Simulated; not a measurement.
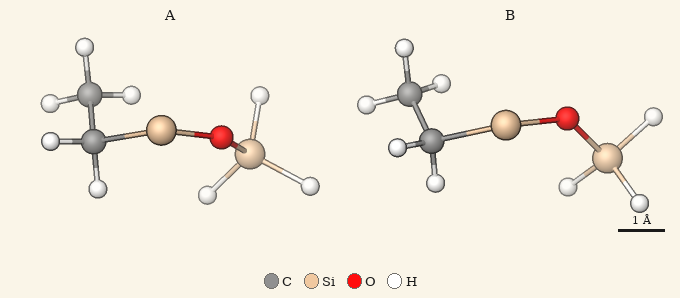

Two geometries of C2H8OSi2 (coarse preliminary run), drawn at one scale. One is the start of a relaxation, the other its converged end. The picture is a ball-and-stick view, seen from a free direction.

Method: RKS PBE-D4/def2-SVP. Set-up: force threshold 0.03 eV/Å; at most 200 steps.

### Which geometry has the lower energy?

Structure A is the relaxed one. The start comes from a force field. The energy falls by 75.6 kJ/mol in 16 accepted moves (18 points after the start). Largest force component: 3 eV/Å at the start, 0.016 eV/Å at the end. The line search rejected the trial steps at points 6, 13 of the run, counted from 0. The forces were under the threshold at step 10 (counted from 0), but the run went on from there. An H atom moves most after the best rigid fit: 1.26 Å. Largest moves by element: H 1.26 Å, O 0.66 Å, Si 0.52 Å, C 0.47 Å. Some distances before and after: C–Si 1.841 → 1.938 Å, C–C 1.456 → 1.538 Å, H–Si 1.427 → 1.502 Å, O–Si 1.622 → 1.682 Å. Bond angles that change, for instance: C–Si–O 116.1° → 100.7°, Si–O–Si 141.1° → 150.5°, H–C–H 102.9° → 106.8°. Among other motions, groups turn about O–Si by about 75°, O–Si by about 55°.

The run behind this (13 atoms in its input) took 17 s of wall time on 4 threads (processor not recorded). The program was a development build.
